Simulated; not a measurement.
## Run report: CH₅ClZn, geometry relaxation

CH₅ClZn, computed with RHF/def2-SVP.

The input holds or restrains some coordinates. It belongs to a series of runs on one base structure; here: pulled along the bonds that form and break, towards end B. Figures and captions count atoms from 1; the log counts them from 0 in places.

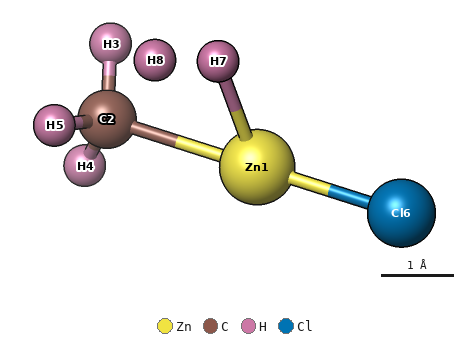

*The starting structure (ball-and-stick view, seen at a tilt; atoms are numbered from 1 in the order of the input). Sticks mark near contacts.*

Bond lengths as drawn: Cl–Zn 2.24 Å, C–H 1.11 Å, C–Zn 2.33 Å and H–Zn 1.87 Å.

## Input
```yaml
crystal:
  periodic: [false, false, false]
  atoms:
    - { symbol: Zn, position_ang: [0.0, 0.0, 0.0] }
    - { symbol: C, position_ang: [0.0, 0.0, 2.33] }
    - { symbol: H, position_ang: [-0.9996, -0.3092, 2.7005] }
    - { symbol: H, position_ang: [0.7676, -0.7111, 2.7005] }
    - { symbol: H, position_ang: [0.232, 1.0203, 2.7005] }
    - { symbol: Cl, position_ang: [0.0, 0.0, -2.24] }
    - { symbol: H, position_ang: [-1.3331, 1.1713, 0.5897] }
    - { symbol: H, position_ang: [-1.0619, 0.9331, 1.5733] }
basis:
  gaussian: { orbitals: def2-SVP }
hamiltonian:
  xc: hf
relax:
  f_tol: 0.15
  max_steps: 25
  restrain:
    - { distance: [0, 6], at: 1.57, k: 30.0 }
    - { distance: [7, 1], at: 1.11, k: 30.0 }
    - { distance: [0, 1], at: 3.18, k: 30.0 }
    - { distance: [7, 6], at: 1.86, k: 30.0 }
output:
  orbitals: {}
```

Machine: 1 thread of Arm Neoverse V1, 24 GiB of memory available, shared host.

Run as:
```bash
dft run input.yaml --threads 1 --pin off --max-ram 2048MiB --backend cpu --events-out ev --progress --plain --runs-dir out
```

## Output
```
The last accepted step is kept in [file] (removed where the run ends without a failure and the disk answers)
Engine: dft, aarch64-unknown-linux-gnu
Functional definition: HF
  exchange = exact_x
  correlation = 0
925 factors; integrals over basis functions are off by at most 3.3e-4 eV
mean field evaluation 1: about -61973.2602 eV, gradient 2.7e1 eV
mean field evaluation 2: about -61973.4274 eV, gradient 2.7e1 eV
mean field evaluation 4: about -61975.7791 eV, gradient 3.2e0 eV
mean field evaluation 8: about -61975.8260 eV, gradient 1.4e-1 eV
mean field -61975.82625132 eV, -2277.5696060122 hartree, gradient 4.8e-5 eV, S^2 0.000000; 0 other end points of the search recorded, 0 dependent functions left out
the calculation of the forces begins
reference -61975.82625132 eV, -2277.5696060122 hartree; 29, 29 occupied and 59, 59 virtual orbitals, 925 factors
relax step   1: F+E_penalty+E_count = -61975.82625132 eV  Δ(F+E_penalty+E_count) = +0.000e0 eV  max|allowed force component| = 5.041e0 eV/Å  E_restraint = 25.73558237 eV  max|allowed force component, restraints' pulls added| = 2.482e1 eV/Å  Δτ_max = 0.0000 Å  (36 SCF iters, accepted)
  distance Zn 0 - H 6 = 1.8700 Å
  distance H 7 - C 1 = 1.6034 Å
  distance Zn 0 - C 1 = 2.3300 Å
  distance H 7 - H 6 = 1.0477 Å
these checks for a lower state are left out or cut short: starts, cluster_reference, orbital_swaps, neighbouring_geometries, increment
925 factors; integrals over basis functions are off by at most 5.2e-4 eV
mean field evaluation 16: about -61974.4536 eV, gradient 9.5e-1 eV
mean field -61974.45781043 eV, -2277.5193167371 hartree, gradient 1.1e-5 eV, S^2 0.000000; 0 other end points of the search recorded, 0 dependent functions left out
[... from here on the field's lines of each further geometry are left out, up to the last ...]
relax step   2: F+E_penalty+E_count = -61974.45781043 eV  Δ(F+E_penalty+E_count) = +1.368e0 eV  max|allowed force component| = 3.117e0 eV/Å  E_restraint = 11.62378156 eV  max|allowed force component, restraints' pulls added| = 1.607e1 eV/Å  Δτ_max = 0.1921 Å  (44 SCF iters, accepted)
relax step   3: F+E_penalty+E_count = -61974.93527770 eV  Δ(F+E_penalty+E_count) = -4.775e-1 eV  max|allowed force component| = 3.293e0 eV/Å  E_restraint = 3.59399012 eV  max|allowed force component, restraints' pulls added| = 8.001e0 eV/Å  Δτ_max = 0.1948 Å  (42 SCF iters, accepted)
relax step   4: F+E_penalty+E_count = -61976.62626087 eV  Δ(F+E_penalty+E_count) = -1.691e0 eV  max|allowed force component| = 2.889e0 eV/Å  E_restraint = 0.36861556 eV  max|allowed force component, restraints' pulls added| = 3.125e0 eV/Å  Δτ_max = 0.1947 Å  (36 SCF iters, accepted)
relax step   5: F+E_penalty+E_count = -61978.32810208 eV  Δ(F+E_penalty+E_count) = -1.702e0 eV  max|allowed force component| = 1.334e0 eV/Å  E_restraint = 0.01312116 eV  max|allowed force component, restraints' pulls added| = 1.472e0 eV/Å  Δτ_max = 0.1949 Å  (32 SCF iters, accepted)
relax step   6: F+E_penalty+E_count = -61979.01585622 eV  Δ(F+E_penalty+E_count) = -6.878e-1 eV  max|allowed force component| = 9.841e-1 eV/Å  E_restraint = 0.06217457 eV  max|allowed force component, restraints' pulls added| = 8.667e-1 eV/Å  Δτ_max = 0.1943 Å  (32 SCF iters, accepted)
relax step   7: F+E_penalty+E_count = -61979.18963726 eV  Δ(F+E_penalty+E_count) = -1.738e-1 eV  max|allowed force component| = 1.133e0 eV/Å  E_restraint = 0.07233511 eV  max|allowed force component, restraints' pulls added| = 8.792e-1 eV/Å  Δτ_max = 0.1948 Å  (31 SCF iters, accepted)
relax step   8: F+E_penalty+E_count = -61979.26202689 eV  Δ(F+E_penalty+E_count) = -7.239e-2 eV  max|allowed force component| = 1.017e0 eV/Å  E_restraint = 0.03285418 eV  max|allowed force component, restraints' pulls added| = 5.424e-1 eV/Å  Δτ_max = 0.1907 Å  (32 SCF iters, accepted)
relax step   9: F+E_penalty+E_count = -61979.32637337 eV  Δ(F+E_penalty+E_count) = -6.435e-2 eV  max|allowed force component| = 8.323e-1 eV/Å  E_restraint = 0.01406125 eV  max|allowed force component, restraints' pulls added| = 4.634e-1 eV/Å  Δτ_max = 0.1948 Å  (31 SCF iters, accepted)
relax step  10: F+E_penalty+E_count = -61979.36864634 eV  Δ(F+E_penalty+E_count) = -4.227e-2 eV  max|allowed force component| = 8.753e-1 eV/Å  E_restraint = 0.01040790 eV  max|allowed force component, restraints' pulls added| = 3.661e-1 eV/Å  Δτ_max = 0.1906 Å  (31 SCF iters, accepted)
relax step  11: F+E_penalty+E_count = -61979.38828461 eV  Δ(F+E_penalty+E_count) = -1.964e-2 eV  max|allowed force component| = 6.720e-1 eV/Å  E_restraint = 0.01037342 eV  max|allowed force component, restraints' pulls added| = 1.602e-1 eV/Å  Δτ_max = 0.1483 Å  (31 SCF iters, accepted)
the calculation of the forces begins
reference -61979.39143109 eV, -2277.7006239521 hartree; 29, 29 occupied and 59, 59 virtual orbitals, 926 factors
relax step  12: F+E_penalty+E_count = -61979.39143109 eV  Δ(F+E_penalty+E_count) = -3.146e-3 eV  max|allowed force component| = 7.032e-1 eV/Å  E_restraint = 0.01013365 eV  max|allowed force component, restraints' pulls added| = 9.844e-2 eV/Å  Δτ_max = 0.0827 Å  (32 SCF iters, accepted)
```

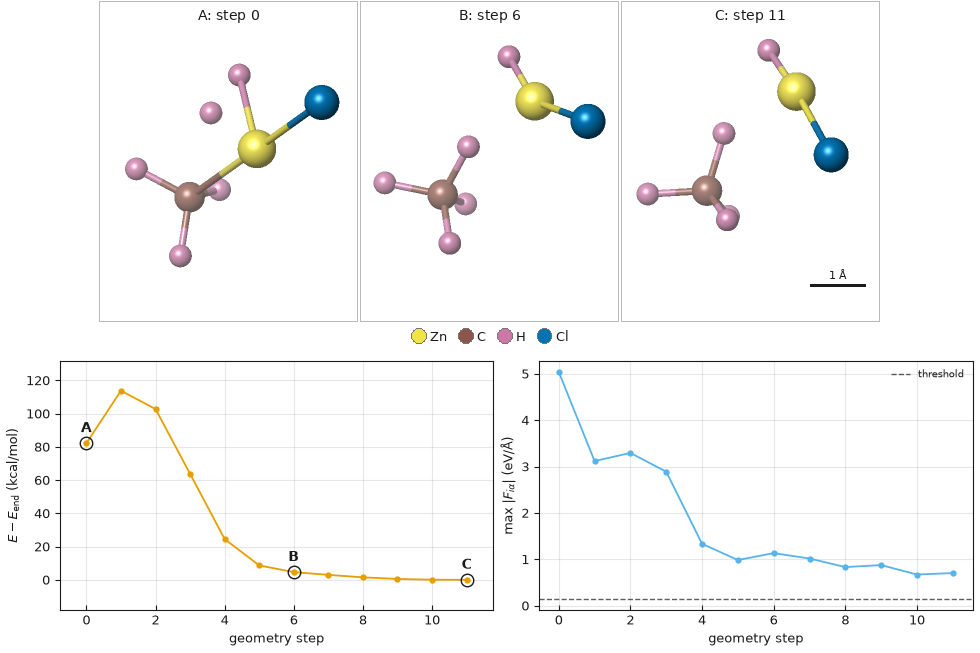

*Frames of the restrained relaxation (ball-and-stick view, seen at a tilt) above the curves, on which the letters mark them (the first geometry is step 0 here and step 1 in the log).*

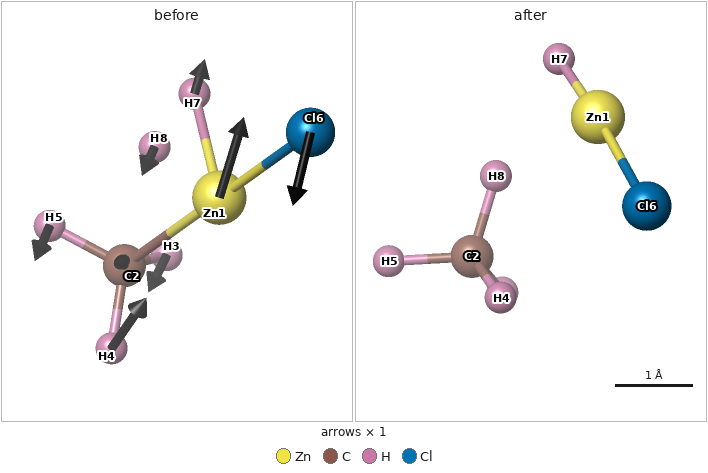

*Before (left) and after (right) the restrained relaxation, at one scale (ball-and-stick view, seen at a tilt). The black arrows give the displacements, at true length.*

The energy falls by 82.2 kcal/mol in 11 geometry steps. The largest force component goes from 5 to 0.7 eV/Å. The atom that moves furthest after the best rigid fit is Zn1 (1.11 Å). By element the largest moves are Zn 1.11 Å, Cl 0.99 Å, H 0.95 Å, C 0.25 Å. Among the contacts that change: Zn1–C2 2.330 → 3.185 Å, C2–H8 1.603 → 1.099 Å, Zn1–H7 1.870 → 1.565 Å, Zn1–Cl6 2.240 → 2.149 Å. New bonds form: C2–H8 (1.60 → 1.10 Å). Among the angles that change: Cl6–Zn1–H7 108.4° → 176.0°. (Atoms are counted from 1 in the order of the input.)

```
  distance Zn 0 - H 6 = 1.5647 Å
  distance H 7 - C 1 = 1.0992 Å
  distance Zn 0 - C 1 = 3.1851 Å
  distance H 7 - H 6 = 1.8825 Å
926 factors; integrals over basis functions are off by at most 7.2e-4 eV
mean field -61979.39143109 eV, -2277.7006239520 hartree, gradient 8.6e-5 eV, S^2 0.000000; 1 other end points of the search recorded, 0 dependent functions left out
the calculation of the forces begins
reference -61979.39143109 eV, -2277.7006239520 hartree; 29, 29 occupied and 59, 59 virtual orbitals, 926 factors
Total energy: -61979.39143109 eV, -2277.7006239520 hartree
Atom 0 at    -0.677644     0.597122    -0.622147 Å, force    -0.078263     0.067067    -0.028426 eV/Å
Atom 1 at    -0.157953     0.138837     2.486673 Å, force    -0.088082     0.062323     0.070229 eV/Å
Atom 2 at    -0.725546    -0.532036     3.136306 Å, force     0.040367     0.051851    -0.079910 eV/Å
Atom 3 at     0.489603    -0.460306     1.837286 Å, force    -0.050474     0.046726     0.048894 eV/Å
Atom 4 at     0.465263     0.790327     3.103681 Å, force    -0.043594    -0.038466    -0.070346 eV/Å
Atom 5 at     0.680022    -0.603509    -1.777419 Å, force    -0.031815     0.028567     0.009757 eV/Å
Atom 6 at    -1.621208     1.429263     0.308202 Å, force    -0.170673     0.152580    -0.653433 eV/Å
Atom 7 at    -0.847537     0.744704     1.881919 Å, force     0.422533    -0.370647     0.703235 eV/Å
Dipole moment:    -0.298806     0.265182     0.254121 e Å
```

## Trajectory as extended XYZ (Å, eV, eV/Å), 12 frames, from step=1 to step=12
```
8
Properties=species:S:1:pos:R:3:forces:R:3 step=1 energy=-61975.82625
Zn    0.0000    0.0000    0.0000    0.1327  -0.1122   1.2972
C     0.0000    0.0000    2.3300    1.6566  -1.4177  -0.7670
H    -0.9996   -0.3092    2.7005    0.5114  -0.0354  -0.0766
H     0.7676   -0.7111    2.7005   -0.5614   0.5050   0.3035
H     0.2320    1.0203    2.7005    0.0567  -0.5170  -0.0974
Cl    0.0000    0.0000   -2.2400    0.0962  -0.0850   1.1162
H    -1.3331    1.1713    0.5897   -0.6118   0.5544   3.2652
H    -1.0619    0.9331    1.5733   -1.2804   1.1079  -5.0410
8
Properties=species:S:1:pos:R:3:forces:R:3 step=2 energy=-61974.45781
Zn   -0.0531    0.0467   -0.1369   -1.1516   1.0186   2.4504
C    -0.0320    0.0282    2.4435    0.2196  -0.0431  -2.0327
H    -1.0128   -0.3126    2.7118   -0.4942  -0.3235   1.5087
H     0.7610   -0.7051    2.7087   -0.6321   0.5261  -0.4579
H     0.2339    1.0332    2.7114    0.2480   0.4456   1.4258
Cl    0.0004   -0.0003   -2.2507    0.4454  -0.3920  -0.6997
H    -1.3272    1.1663    0.4508   -0.4127   0.3681   0.9228
H    -0.9652    0.8480    1.7159    1.7778  -1.5997  -3.1174
8
Properties=species:S:1:pos:R:3:forces:R:3 step=3 energy=-61974.93528
Zn   -0.1228    0.1081   -0.2465   -1.8789   1.6551   2.4090
C    -0.0704    0.0636    2.5428   -0.7699   0.7313  -2.0123
H    -1.0292   -0.3172    2.7485   -1.1623  -0.6191   2.8832
H     0.7496   -0.6957    2.6928   -0.9590   0.8281  -1.6048
H     0.2370    1.0490    2.7465    0.4839   1.1763   2.7464
Cl    0.0107   -0.0095   -2.2765    0.8695  -0.7643  -2.4867
H    -1.3251    1.1645    0.3208    0.1237  -0.1139  -0.4101
H    -0.8449    0.7416    1.8261    3.2931  -2.8936  -1.5246
8
Properties=species:S:1:pos:R:3:forces:R:3 step=4 energy=-61976.62626
Zn   -0.2167    0.1903   -0.3706   -1.3134   1.1540   1.4200
C    -0.1092    0.0979    2.6512   -0.0163  -0.0034  -1.5978
H    -1.0632   -0.3327    2.8665   -0.4085  -0.2935   2.8893
H     0.7203   -0.6698    2.6239   -1.1485   1.0288  -1.0945
H     0.2484    1.0834    2.8592    0.2237   0.4311   2.7667
Cl    0.0501   -0.0440   -2.3784    0.9617  -0.8447  -2.3471
H    -1.3216    1.1611    0.2265   -0.0785   0.0653   0.1206
H    -0.7030    0.6182    1.8764    1.7797  -1.5376  -2.1573
8
Properties=species:S:1:pos:R:3:forces:R:3 step=5 energy=-61978.32810
Zn   -0.3115    0.2734   -0.4721   -0.7701   0.6762  -0.7574
C    -0.1238    0.1101    2.6761   -0.7413   0.6096  -1.1392
H    -1.0491   -0.3319    3.0609    0.6206   0.2021   1.3342
H     0.6872   -0.6399    2.5896   -0.5659   0.5072  -0.3718
H     0.2481    1.0702    3.0481   -0.1577  -0.5909   1.2941
Cl    0.1321   -0.1161   -2.5310    0.5375  -0.4721  -0.2067
H    -1.3726    1.2057    0.2034   -0.0799   0.0687   0.1210
H    -0.6053    0.5330    1.7795    1.1568  -1.0007  -0.2741
8
Properties=species:S:1:pos:R:3:forces:R:3 step=6 energy=-61979.01586
Zn   -0.4395    0.3859   -0.5655   -0.5546   0.4867  -0.9841
C    -0.1346    0.1188    2.6389   -0.4565   0.3757   0.4276
H    -0.9900   -0.3275    3.1773    0.5641   0.2207   0.0267
H     0.6640   -0.6196    2.5306   -0.0932   0.0825  -0.1384
H     0.2478    1.0139    3.1595   -0.1666  -0.5455   0.0427
Cl    0.2589   -0.2275   -2.5121    0.2939  -0.2581   0.1911
H    -1.4514    1.2748    0.2282   -0.0266   0.0229  -0.0705
H    -0.5503    0.4854    1.6977    0.4396  -0.3849   0.5049
8
Properties=species:S:1:pos:R:3:forces:R:3 step=7 energy=-61979.18964
Zn   -0.5339    0.4688   -0.5891   -0.2152   0.1887  -1.1335
C    -0.1365    0.1202    2.6048    0.0556  -0.0550   0.4439
H    -0.9362   -0.3414    3.1860    0.0859  -0.0595   0.0328
H     0.6567   -0.6130    2.4228   -0.1361   0.1233  -0.0679
H     0.2662    0.9645    3.1662    0.0656  -0.0724   0.0297
Cl    0.3799   -0.3340   -2.4027   -0.0135   0.0118   0.5413
H    -1.5121    1.3283    0.2714   -0.0695   0.0605  -0.2446
H    -0.5792    0.5111    1.6952    0.2272  -0.1975   0.3984
8
Properties=species:S:1:pos:R:3:forces:R:3 step=8 energy=-61979.26203
Zn   -0.5885    0.5166   -0.5906   -0.0215   0.0185  -1.0172
C    -0.1382    0.1217    2.5716   -0.0364   0.0217   0.4150
H    -0.8885   -0.3823    3.1895    0.1366  -0.0083  -0.1212
H     0.6377   -0.5957    2.2815   -0.1386   0.1239  -0.0347
H     0.3108    0.9234    3.1662    0.0201  -0.1219  -0.1139
Cl    0.4738   -0.4169   -2.2588   -0.1467   0.1288   0.5424
H    -1.5574    1.3682    0.2821   -0.1291   0.1128  -0.3310
H    -0.6446    0.5693    1.7130    0.3157  -0.2755   0.6606
8
Properties=species:S:1:pos:R:3:forces:R:3 step=9 energy=-61979.32637
Zn   -0.6238    0.5473   -0.5925    0.0082  -0.0076  -0.7038
C    -0.1419    0.1252    2.5435   -0.1629   0.1439   0.0014
H    -0.8302   -0.4317    3.1807    0.0344  -0.0629  -0.0415
H     0.6012   -0.5632    2.1225   -0.1552   0.1408  -0.0087
H     0.3643    0.8737    3.1545    0.0616  -0.0255  -0.0448
Cl    0.5566   -0.4901   -2.0984   -0.1601   0.1404   0.3932
H    -1.5947    1.4008    0.2803   -0.1337   0.1166  -0.4283
H    -0.7265    0.6424    1.7639    0.5076  -0.4456   0.8323
8
Properties=species:S:1:pos:R:3:forces:R:3 step=10 energy=-61979.36865
Zn   -0.6451    0.5660   -0.6061   -0.0208   0.0180  -0.3624
C    -0.1523    0.1345    2.5170   -0.2115   0.1666   0.0049
H    -0.7719   -0.4896    3.1721    0.1439   0.0625  -0.1842
H     0.5416   -0.5096    1.9496   -0.2715   0.2484   0.1541
H     0.4249    0.8254    3.1420   -0.0458  -0.1366  -0.1680
Cl    0.6303   -0.5559   -1.9483   -0.1304   0.1143   0.2281
H    -1.6100    1.4147    0.2853   -0.1258   0.1099  -0.5478
H    -0.8126    0.7188    1.8429    0.6619  -0.5830   0.8753
8
Properties=species:S:1:pos:R:3:forces:R:3 step=11 energy=-61979.38829
Zn   -0.6501    0.5717   -0.6227   -0.0501   0.0436  -0.1368
C    -0.1661    0.1463    2.5002   -0.1612   0.1201   0.2031
H    -0.7266   -0.5292    3.1557    0.0982   0.0665  -0.1602
H     0.4733   -0.4477    1.8334   -0.1185   0.1075   0.1028
H     0.4645    0.7898    3.1221   -0.0510  -0.0912  -0.1429
Cl    0.6743   -0.5964   -1.8597   -0.0812   0.0714   0.0985
H    -1.5953    1.4045    0.3051   -0.1490   0.1320  -0.6365
H    -0.8689    0.7655    1.9203    0.5129  -0.4498   0.6720
8
Properties=species:S:1:pos:R:3:forces:R:3 step=12 energy=-61979.39143
Zn   -0.6776    0.5971   -0.6221   -0.0783   0.0671  -0.0284
C    -0.1580    0.1388    2.4867   -0.0881   0.0623   0.0702
H    -0.7255   -0.5320    3.1363    0.0404   0.0519  -0.0799
H     0.4896   -0.4603    1.8373   -0.0505   0.0467   0.0489
H     0.4653    0.7903    3.1037   -0.0436  -0.0385  -0.0703
Cl    0.6800   -0.6035   -1.7774   -0.0318   0.0286   0.0098
H    -1.6212    1.4293    0.3082   -0.1707   0.1526  -0.6534
H    -0.8475    0.7447    1.8819    0.4225  -0.3706   0.7032
```

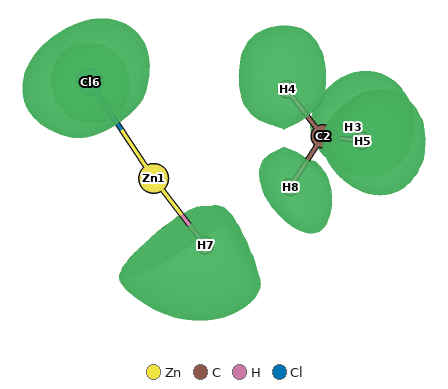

*Isosurface of the electron localisation function at 0.8 (green), seen at an oblique angle. Only the valence region is drawn (cores and ρ < 0.01 e/Å³ removed).*

Along the contacts the grid gives the following. Zn–Cl (2.15 Å): the ELF peaks at about 0.85 in the valence shell of Cl, 0.8 Å from its nucleus, and is about 0.45 at the midpoint.

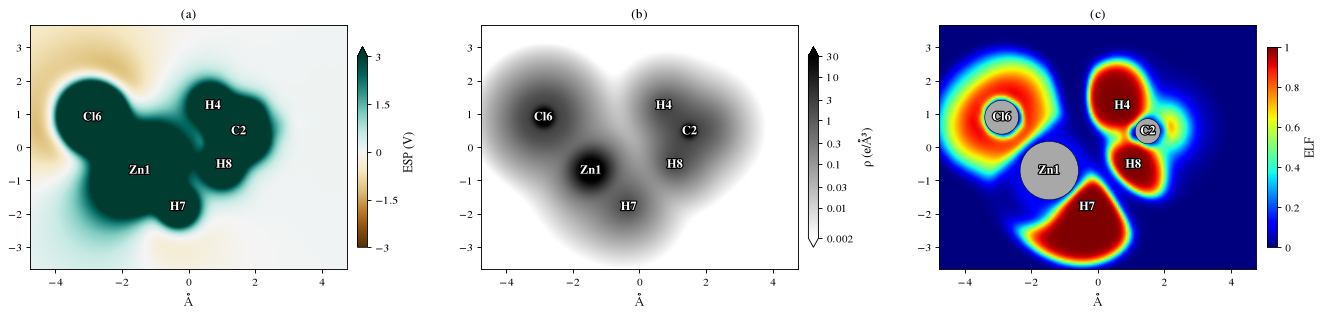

*(a) electrostatic potential; (b) electron density; (c) ELF on the plane of atoms H4, C2 and H8. Grey discs, where drawn, cover atomic cores.*

Atoms in the plane: Zn, C, H and Cl. Zn1···H8 (2.51 Å): ρ is about 0.14 e/Å³ halfway, with its minimum of 0.11 e/Å³ about 1.5 Å from Zn; the ELF is only about 0.10 between them (a non-bonded, intermolecular contact). Zn–Cl (2.15 Å): ρ at the midpoint is about 0.63 e/Å³, with its minimum of 0.56 e/Å³ about 1.0 Å from Zn; the ELF peaks at about 0.85 in the valence shell of Cl, 0.8 Å from its nucleus, and is about 0.45 at the midpoint. Zn–H (1.56 Å): ρ at the midpoint is about 1 e/Å³, with its minimum of 0.71 e/Å³ about 1.0 Å from Zn; the ELF climbs to about 1 towards the hydrogen.

## Summary

| quantity | value |
| --- | --- |
| outcome | converged under the restraints of the input |
| total energy | −61979.3914 eV |
| mean-field energy | −61979.3914 eV |
| largest force (length of the vector) at the end, held atoms and coordinates included | 0.900 eV/Å |
| wall time | 26 s |
| peak memory | 0.17 GiB |
